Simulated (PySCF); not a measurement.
# C7H5F2N: runs on many settings

Which settings matter for C7H5F2N (`C#CCn1cc(F)cc1F`), and how do bad ones show?

Computed with PySCF 2.14.0, with density-fitted response routines of our own, on a single molecule, in the gas phase or a continuum. Atoms count from 0, in the outputs and in this text.

## 1. The starting structure

15 atoms, charge 0, multiplicity 1; geometry from: GFN2-xTB.

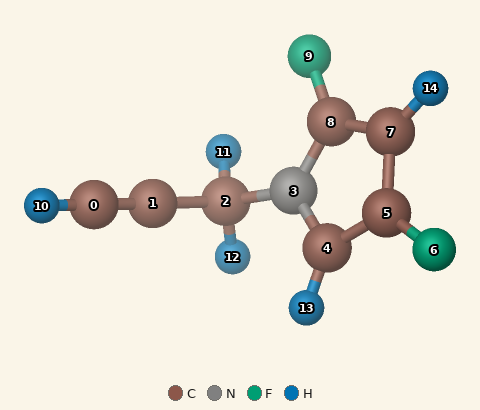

The starting geometry (carbon brown, nitrogen grey, fluorine teal, hydrogen blue), atoms numbered; sticks join atoms by distance.

## 2. Nuclear shieldings: HSE06/pcSseg-1

What the job is given:

```
{"job": {"kind": "nmr", "xc": "HSE06", "basis": "pcSseg-1", "pop": false, "scf": {"guess": "huckel", "aux": "def2-universal-jkfit"}}, "charge": 0, "multiplicity": 1}
C      0.467084     3.023454    -0.701544
C      0.918985     1.947353    -0.440697
C      1.414739     0.620530    -0.111525
N      0.325436    -0.314279     0.063725
C     -0.406276    -0.885245    -0.941126
C     -1.379539    -1.644150    -0.354328
F     -2.296114    -2.374903    -1.003913
C     -1.267811    -1.547803     1.047422
C     -0.207880    -0.709370     1.243164
F      0.339601    -0.283848     2.386092
H      0.091772     3.975867    -0.930128
H      1.986571     0.669036     0.821181
H      2.068690     0.263102    -0.915081
H     -0.184806    -0.709685    -1.973251
H     -1.874866    -2.022069     1.788098
```

With the program's defaults for keys left out, this is: GIAO HSE06/pcSseg-1 NMR shielding, non-relativistic, gas phase.

Launch:

```
$ OMP_NUM_THREADS=1 python probes_run.py task.json out
```

The driver reads the jobs from task.json and runs them one after another.

The log of the run:

```text
final grid: 139520 points
cycle   1  E = -512.2486576471  dE =  7.409e+00  |g| = 7.420e+00  |ddm| = 8.050e+00
cycle   2  E = -460.5355686335  dE =  5.171e+01  |g| = 1.361e+01  |ddm| = 1.368e+02
cycle   3  E = -520.6323574182  dE = -6.010e+01  |g| = 3.816e+00  |ddm| = 1.377e+02
cycle   4  E = -517.8657479427  dE =  2.767e+00  |g| = 4.646e+00  |ddm| = 6.965e+00
cycle   5  E = -523.4364330805  dE = -5.571e+00  |g| = 5.468e-01  |ddm| = 5.418e+00
cycle   6  E = -523.4581764349  dE = -2.174e-02  |g| = 4.239e-01  |ddm| = 8.457e-01
cycle   7  E = -523.4994404440  dE = -4.126e-02  |g| = 7.999e-02  |ddm| = 4.338e-01
cycle   8  E = -523.5005907393  dE = -1.150e-03  |g| = 3.310e-02  |ddm| = 7.833e-02
cycle   9  E = -523.5008058824  dE = -2.151e-04  |g| = 1.225e-02  |ddm| = 3.344e-02
cycle  10  E = -523.5008373115  dE = -3.143e-05  |g| = 4.874e-03  |ddm| = 1.144e-02
cycle  11  E = -523.5008419654  dE = -4.654e-06  |g| = 1.067e-03  |ddm| = 4.334e-03
cycle  12  E = -523.5008421335  dE = -1.682e-07  |g| = 7.031e-04  |ddm| = 1.595e-03
cycle  13  E = -523.5008422918  dE = -1.583e-07  |g| = 7.877e-05  |ddm| = 6.458e-04
cycle  14  E = -523.5008422931  dE = -1.266e-09  |g| = 2.649e-05  |ddm| = 8.635e-05
cycle  15  E = -523.5008422932  dE = -9.959e-11  |g| = 1.344e-05  |ddm| = 3.048e-05
converged SCF energy = -523.5008422932

GIAO shielding tensors (ppm)
atom      isotropic    diamagn.    paramagn.     s11        s22        s33       span
  0 C      105.364     256.118    -150.754     36.170     37.174    242.748    206.578
  1 C      102.830     265.821    -162.990      2.656      8.606    297.229    294.574
  2 C      150.846     241.671     -90.824    128.634    149.320    174.585     45.951
  3 N      113.022     334.912    -221.890     50.920    117.177    170.968    120.048
  4 C       87.382     253.466    -166.084     31.626     95.727    134.793    103.167
  5 C       26.620     255.939    -229.319    -28.630     30.389     78.101    106.731
  6 F      341.920     471.152    -129.232    271.510    329.742    424.508    152.997
  7 C      102.506     260.324    -157.818     66.183     81.843    159.491     93.308
  8 C       36.127     250.961    -214.834    -18.000     53.971     72.411     90.411
  9 F      322.161     474.002    -151.841    243.056    332.633    390.794    147.738
 10 H       29.919      33.561      -3.642     24.891     25.026     39.839     14.949
 11 H       26.828      26.783       0.044     21.906     27.302     31.274      9.368
 12 H       27.409      26.487       0.922     22.390     26.611     33.227     10.837
 13 H       25.702      31.271      -5.570     21.976     27.386     27.743      5.768
 14 H       26.091      30.506      -4.415     22.763     26.245     29.265      6.502
```

Run time: 58 s. Hardware: 1 thread of Intel Xeon Platinum 8375C at 2.90GHz, shared host; peak memory 0.92 GiB.

Shifts follow as δ = σ(reference) − σ, with reference shieldings (ppm) from runs at the same level and on the same kind of geometry: ¹H TMS 31.72, ¹³C TMS 186.2, ¹⁹F CFCl3 168.9, ¹⁵N NH3 267.3. The references are single molecules in the gas phase, so shifts against H2O, NH3, PH3, H3PO4 or CFCl3 are not on the usual liquid scales and can be off by tens of ppm. Atoms listed in one row are averaged.

| atoms | environment | σ (ppm) | δ (ppm) |
| --- | --- | --- | --- |
| C5 | aromatic carbon bearing fluorine | 26.6 | 159.6 |
| C8 | aromatic carbon bearing fluorine | 36.1 | 150.1 |
| C4 | aromatic CH next to a ring nitrogen | 87.4 | 98.8 |
| C7 | aromatic CH | 102.5 | 83.7 |
| C1 | alkyne carbon | 102.8 | 83.4 |
| C0 | terminal alkyne carbon | 105.4 | 80.9 |
| C2 | propargylic sp3 CH2 bonded to N | 150.8 | 35.4 |
| H13 | hydrogen on an aromatic CH next to a ring nitrogen | 25.70 | 6.02 |
| H14 | hydrogen on an aromatic CH | 26.09 | 5.63 |
| H11, H12 | hydrogen on a propargylic sp3 CH2 bonded to N | 27.12 | 4.60 |
| H10 | hydrogen on a terminal alkyne carbon | 29.92 | 1.80 |
| N3 | pyrrole-type ring nitrogen | 113.0 | 154.3 |
| F9 | aryl fluorine | 322.2 | -153.2 |
| F6 | aryl fluorine | 341.9 | -173.0 |

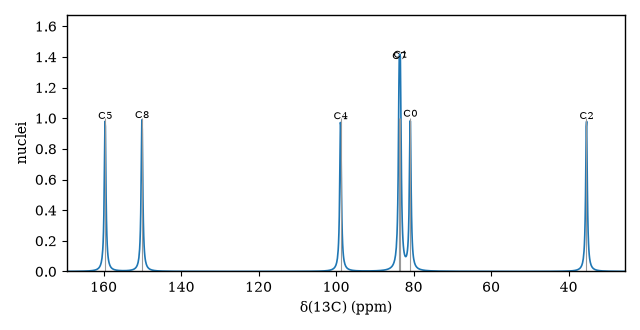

¹³C lines at the computed shifts, without couplings. Lines are broadened to a width of 0.50 ppm (Lorentzian).

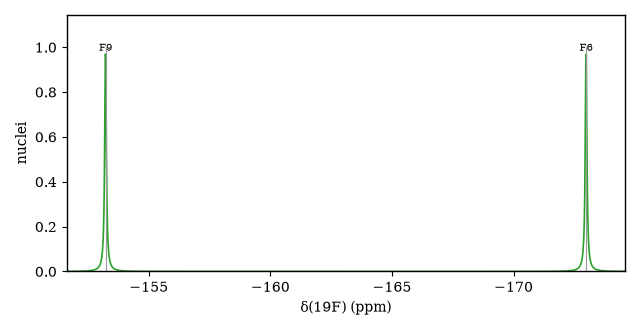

¹⁹F lines at the computed shifts, without couplings. Lines are broadened to a width of 0.08 ppm (Lorentzian).

Ring of atoms N3, C4, C5, C7, C8: NICS(0) -17.1, NICS(1) -9.7, NICS(1)zz -23.7 ppm (means of both faces).

## 3. Excited states and response: mPW1PW91/6-311G**

Same as in step 2 but for these lines:

```diff
@@ -1,2 +1,2 @@
-{"job": {"kind": "nmr", "xc": "HSE06", "basis": "pcSseg-1", "pop": false, "scf": {"guess": "huckel", "aux": "def2-universal-jkfit"}}, "charge": 0, "multiplicity": 1}
+{"job": {"kind": "uv", "xc": "mPW1PW91", "basis": "6-311G**", "nstates": 12, "ntriplets": 0, "tda": false}, "charge": 0, "multiplicity": 1}
 C      0.467084     3.023454    -0.701544
```

Level: TDDFT mPW1PW91/6-311G**, vertical, gas phase, core orbitals frozen in the response.

The log of the run:

```text
coarse grid: 13936 points
cycle   1  E = -523.9790598719  dE =  2.045e+00  |g| = 7.240e-01  |ddm| = 3.753e+00
cycle   2  E = -523.8987776041  dE =  8.028e-02  |g| = 9.892e-01  |ddm| = 1.569e+00
cycle   3  E = -524.0711017060  dE = -1.723e-01  |g| = 1.830e-01  |ddm| = 9.530e-01
cycle   4  E = -524.0774584217  dE = -6.357e-03  |g| = 8.467e-02  |ddm| = 1.772e-01
cycle   5  E = -524.0789607491  dE = -1.502e-03  |g| = 2.843e-02  |ddm| = 6.796e-02
cycle   6  E = -524.0791387914  dE = -1.780e-04  |g| = 6.635e-03  |ddm| = 2.338e-02
cycle   7  E = -524.0791475904  dE = -8.799e-06  |g| = 2.455e-03  |ddm| = 5.702e-03
final grid: 139520 points
cycle   8  E = -524.0792645203  dE = -4.191e-05  |g| = 5.581e-03  |ddm| = 5.281e-02
cycle   9  E = -524.0792538894  dE =  1.063e-05  |g| = 8.926e-03  |ddm| = 1.060e-02
cycle  10  E = -524.0792713212  dE = -1.743e-05  |g| = 1.015e-03  |ddm| = 6.894e-03
cycle  11  E = -524.0792715478  dE = -2.266e-07  |g| = 2.415e-04  |ddm| = 9.044e-04
cycle  12  E = -524.0792715552  dE = -7.420e-09  |g| = 1.748e-04  |ddm| = 2.754e-04
cycle  13  E = -524.0792715615  dE = -6.274e-09  |g| = 4.474e-05  |ddm| = 1.325e-04
cycle  14  E = -524.0792715619  dE = -4.461e-10  |g| = 1.341e-05  |ddm| = 3.869e-05
converged SCF energy = -524.0792715619

Static polarisability (au): isotropic 72.575, principal 56.837 68.241 92.648

Singlet excitations
state   eV       nm        f      main configurations
  1   5.6790    218.3   0.01452   H->L 0.91
  2   6.1311    202.2   0.00917   H->L+1 0.91
  3   6.5385    189.6   0.06667   H->L+2 0.32, H->L+3 0.27, H-1->L 0.22
  4   6.5667    188.8   0.04577   H-1->L 0.47, H->L+3 0.26, H->L+2 0.08
  5   6.6833    185.5   0.01911   H-2->L 0.59, H-1->L 0.08
  6   6.7177    184.6   0.06239   H->L+2 0.40, H->L+3 0.38
  7   6.9690    177.9   0.01272   H-1->L+1 0.63, H-3->L+1 0.22
  8   7.0630    175.5   0.00426   H->L+4 0.41, H-3->L 0.18, H-2->L+1 0.17
  9   7.0904    174.9   0.00261   H->L+4 0.48, H-3->L 0.13, H-2->L+1 0.12
 10   7.1936    172.4   0.00479   H-1->L+2 0.42, H-3->L 0.12, H->L+6 0.12
 11   7.4358    166.7   0.00171   H-3->L+1 0.49, H-1->L+1 0.28, H-1->L+2 0.09
 12   7.5878    163.4   0.01038   H-1->L+3 0.86
```

It took 39 s on 1 thread of Intel Xeon Platinum 8375C at 2.90GHz, shared host; peak memory 0.96 GiB.

The orbitals next to the gap, with their largest atomic shares:

| orbital | eV | atoms |
| --- | --- | --- |
| HOMO−3 | -8.55 | C0 46 %, C1 44 % |
| HOMO−2 | -8.34 | C0 49 %, C1 40 % |
| HOMO−1 | -7.24 | C7 39 %, N3 25 %, C5 16 % |
| HOMO | -6.23 | C4 38 %, C8 24 %, C5 16 % |
| LUMO | 0.40 | C0 26 %, C1 20 %, C8 9 % |
| LUMO+1 | 0.85 | C0 35 %, C1 31 %, H12 8 % |
| LUMO+2 | 1.15 | C8 18 %, N3 15 %, C0 14 % |

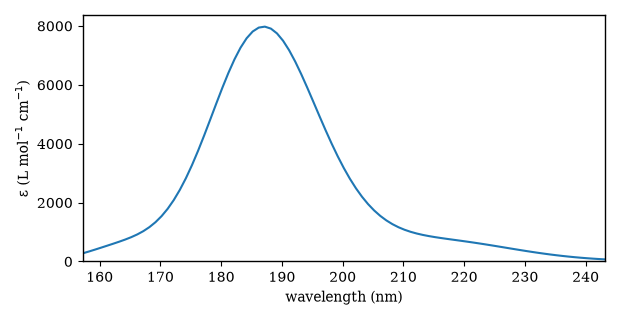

Absorption spectrum: each of the 12 states is a Gaussian band of 0.4 eV half-width at 1/e. Beyond the last state computed it falls off for lack of states.

Ground-state properties from the same run:

| property | computed |
| --- | --- |
| dipole moment (D) | 2.59 |
| polarisability (Å³) | 10.75 |
| HOMO–LUMO gap (eV) | 6.64 |
| −ε(HOMO) (eV) | 6.23 |

## 4. Shielding tensors: BLYP/pcSseg-1

Same as in step 3 but for these lines:

```diff
@@ -1,2 +1,2 @@
-{"job": {"kind": "uv", "xc": "mPW1PW91", "basis": "6-311G**", "nstates": 12, "ntriplets": 0, "tda": false}, "charge": 0, "multiplicity": 1}
+{"job": {"kind": "nmr", "xc": "BLYP", "basis": "pcSseg-1", "pop": true, "scf": {"guess": "sap"}}, "charge": 0, "multiplicity": 1}
 C      0.467084     3.023454    -0.701544
```

With the program's defaults for keys left out, this is: GIAO BLYP/pcSseg-1 NMR shielding, non-relativistic, gas phase.

The log of the run:

```text
final grid: 139520 points
cycle   1  E = -476.9385859941  dE =  4.025e+01  |g| = 1.136e+01  |ddm| = 1.096e+02
cycle   2  E = -339.7609279608  dE =  1.372e+02  |g| = 2.336e+01  |ddm| = 1.096e+02
cycle   3  E = -464.1109947160  dE = -1.244e+02  |g| = 1.267e+01  |ddm| = 2.545e+01
cycle   4  E = -512.5779335244  dE = -4.847e+01  |g| = 5.646e+00  |ddm| = 1.147e+01
cycle   5  E = -396.7839469724  dE =  1.158e+02  |g| = 1.498e+01  |ddm| = 5.214e+01
cycle   6  E = -521.5061369910  dE = -1.247e+02  |g| = 2.651e+00  |ddm| = 5.143e+01
cycle   7  E = -523.3099394951  dE = -1.804e+00  |g| = 1.554e+00  |ddm| = 4.105e+00
cycle   8  E = -523.7784712926  dE = -4.685e-01  |g| = 7.140e-01  |ddm| = 1.914e+00
cycle   9  E = -523.8537071879  dE = -7.524e-02  |g| = 4.515e-01  |ddm| = 7.328e-01
cycle  10  E = -523.8981867318  dE = -4.448e-02  |g| = 1.354e-01  |ddm| = 4.227e-01
cycle  11  E = -523.9016955487  dE = -3.509e-03  |g| = 6.219e-02  |ddm| = 1.333e-01
cycle  12  E = -523.9025387328  dE = -8.432e-04  |g| = 1.989e-02  |ddm| = 6.987e-02
cycle  13  E = -523.9026148461  dE = -7.611e-05  |g| = 8.911e-03  |ddm| = 2.326e-02
cycle  14  E = -523.9026338502  dE = -1.900e-05  |g| = 1.320e-03  |ddm| = 9.039e-03
cycle  15  E = -523.9026341660  dE = -3.158e-07  |g| = 6.789e-04  |ddm| = 1.583e-03
cycle  16  E = -523.9026342394  dE = -7.341e-08  |g| = 1.921e-04  |ddm| = 7.055e-04
cycle  17  E = -523.9026342468  dE = -7.365e-09  |g| = 6.526e-05  |ddm| = 2.317e-04
cycle  18  E = -523.9026342474  dE = -5.527e-10  |g| = 4.532e-05  |ddm| = 8.537e-05
cycle  19  E = -523.9026342478  dE = -4.277e-10  |g| = 1.473e-05  |ddm| = 4.238e-05
converged SCF energy = -523.9026342478

GIAO shielding tensors (ppm)
atom      isotropic    diamagn.    paramagn.     s11        s22        s33       span
  0 C      103.213     254.513    -151.301     34.150     35.116    240.372    206.222
  1 C       96.482     264.111    -167.629     -5.238      1.278    293.405    298.643
  2 C      141.111     245.727    -104.616    118.034    140.057    165.241     47.207
  3 N      102.689     334.931    -232.242     44.030    106.853    157.184    113.155
  4 C       81.515     254.080    -172.564     29.724     90.081    124.741     95.018
  5 C       16.676     255.557    -238.881    -32.123     16.752     65.398     97.521
  6 F      323.464     471.141    -147.677    251.165    309.957    409.269    158.104
  7 C       96.112     259.569    -163.457     61.889     76.403    150.043     88.153
  8 C       27.467     251.979    -224.512    -21.433     43.542     60.292     81.725
  9 F      307.569     475.143    -167.575    228.810    315.976    377.919    149.109
 10 H       30.210      34.267      -4.057     25.403     25.534     39.695     14.292
 11 H       26.861      27.181      -0.321     22.212     27.562     30.808      8.596
 12 H       27.428      26.816       0.613     22.576     26.932     32.778     10.202
 13 H       25.993      32.298      -6.305     22.729     27.250     28.000      5.271
 14 H       26.407      30.990      -4.582     23.586     26.695     28.941      5.355
```

It took 60 s on 1 thread of Intel Xeon Platinum 8375C at 2.90GHz, shared host; peak memory 0.75 GiB.

Key values: δ C5 161.4, C8 150.6, C4 96.5, C7 81.9, H13 5.81, H14 5.39 ppm.

## 5. TDDFT and polarisability: BLYP/STO-3G

Same as in step 4 but for these lines:

```diff
@@ -1,2 +1,2 @@
-{"job": {"kind": "nmr", "xc": "BLYP", "basis": "pcSseg-1", "pop": true, "scf": {"guess": "sap"}}, "charge": 0, "multiplicity": 1}
+{"job": {"kind": "uv", "xc": "BLYP", "basis": "STO-3G", "nstates": 25, "ntriplets": 5, "tda": false, "scf": {"diis": false, "max_cycle": 98}}, "charge": 0, "multiplicity": 1}
 C      0.467084     3.023454    -0.701544
```

Method: TDDFT BLYP/STO-3G, vertical, gas phase, core orbitals frozen in the response.

The log of the run:

```text
final grid: 139520 points
cycle   1  E = -516.8127222771  dE =  2.012e+00  |g| = 5.127e-01  |ddm| = 5.922e+00
cycle   2  E = -516.6515996083  dE =  1.611e-01  |g| = 9.162e-01  |ddm| = 1.878e+00
cycle   3  E = -516.2942269391  dE =  3.574e-01  |g| = 1.334e+00  |ddm| = 2.860e+00
cycle   4  E = -506.6814934059  dE =  9.613e+00  |g| = 4.776e+00  |ddm| = 8.589e+00
cycle   5  E = -481.7968588983  dE =  2.488e+01  |g| = 6.308e+00  |ddm| = 1.671e+01
cycle   6  E = -435.0372628778  dE =  4.676e+01  |g| = 4.998e+00  |ddm| = 2.422e+01
cycle   7  E = -455.0347058059  dE = -2.000e+01  |g| = 4.672e+00  |ddm| = 2.677e+01
cycle   8  E = -424.0082570019  dE =  3.103e+01  |g| = 4.157e+00  |ddm| = 2.807e+01
cycle   9  E = -446.6566363998  dE = -2.265e+01  |g| = 4.006e+00  |ddm| = 2.806e+01
cycle  10  E = -413.7864895157  dE =  3.287e+01  |g| = 3.234e+00  |ddm| = 3.065e+01
[... 78 cycles left out ...]
cycle  89  E = -437.2265371890  dE = -1.139e+01  |g| = 3.108e+00  |ddm| = 3.086e+01
cycle  90  E = -425.8320036461  dE =  1.139e+01  |g| = 3.564e+00  |ddm| = 3.086e+01
cycle  91  E = -437.2265371890  dE = -1.139e+01  |g| = 3.108e+00  |ddm| = 3.086e+01
cycle  92  E = -425.8320036461  dE =  1.139e+01  |g| = 3.564e+00  |ddm| = 3.086e+01
cycle  93  E = -437.2265371890  dE = -1.139e+01  |g| = 3.108e+00  |ddm| = 3.086e+01
cycle  94  E = -425.8320036461  dE =  1.139e+01  |g| = 3.564e+00  |ddm| = 3.086e+01
cycle  95  E = -437.2265371890  dE = -1.139e+01  |g| = 3.108e+00  |ddm| = 3.086e+01
cycle  96  E = -425.8320036461  dE =  1.139e+01  |g| = 3.564e+00  |ddm| = 3.086e+01
cycle  97  E = -437.2265371890  dE = -1.139e+01  |g| = 3.108e+00  |ddm| = 3.086e+01
cycle  98  E = -425.8320036461  dE =  1.139e+01  |g| = 3.564e+00  |ddm| = 3.086e+01
SCF not converged, last energy = -425.8320036461
```

Run time: 49 s. Hardware: 1 thread of Intel Xeon Platinum 8375C at 2.90GHz, shared host; peak memory 0.59 GiB.

Diagnosis: The SCF swings between two densities 11.39 Eh apart: plain iteration without DIIS overshoots. The remedy is to turn DIIS on. Numbers printed on the way are no properties of the molecule.

(Part 1 of 2 ends here.)
